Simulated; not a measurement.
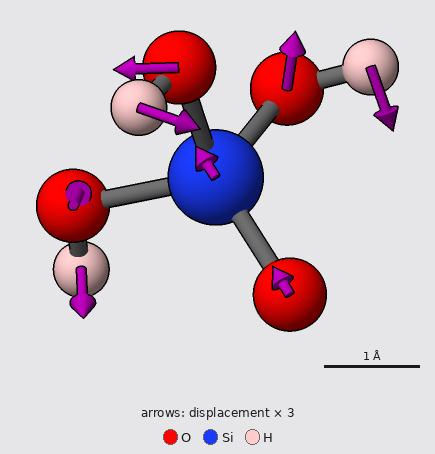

This is a relaxation of SiH$_{3}$O$_{4}$ (charge −1). The starting structure is drawn; purple arrows show the displacements, magnified 3 times. The two geometries are superimposed by the best rigid fit.

Style: ball-and-stick. Shown from a free direction.

The start comes from GFN2-xTB.

The calculation used RKS PBE0-D4/def2-TZVPD. (force threshold 0.005 eV/Å; at most 150 steps)

Question: What happened in the run?

Answer: The largest moves after the best rigid fit, 0.25 Å, are those of H atoms. Largest moves by element: H 0.25 Å, O 0.24 Å, Si 0.14 Å. Some distances before and after: O–Si 1.542 → 1.558 Å, H–O 0.951 → 0.959 Å. Among the angles between lasting bonds that change: Si–O–H 109.6° → 107.0°, Si–O–H 109.5° → 107.0°. Among other motions, groups turn about O–Si by about 35°, O–Si by about 35°, O–Si by about 35°. The energy falls by 0.090 eV in 9 accepted moves (10 points after the start). Largest force component: 0.46 eV/Å at the start, 0.0013 eV/Å at the end. The line search rejected the trial step at point 2 of the run, counted from 0.

A run of the PBE0-D4/def2-TZVPD relaxation behind this (8 atoms in its input) took 62 s of wall time on 2 threads (processor not recorded). The program was a development build.
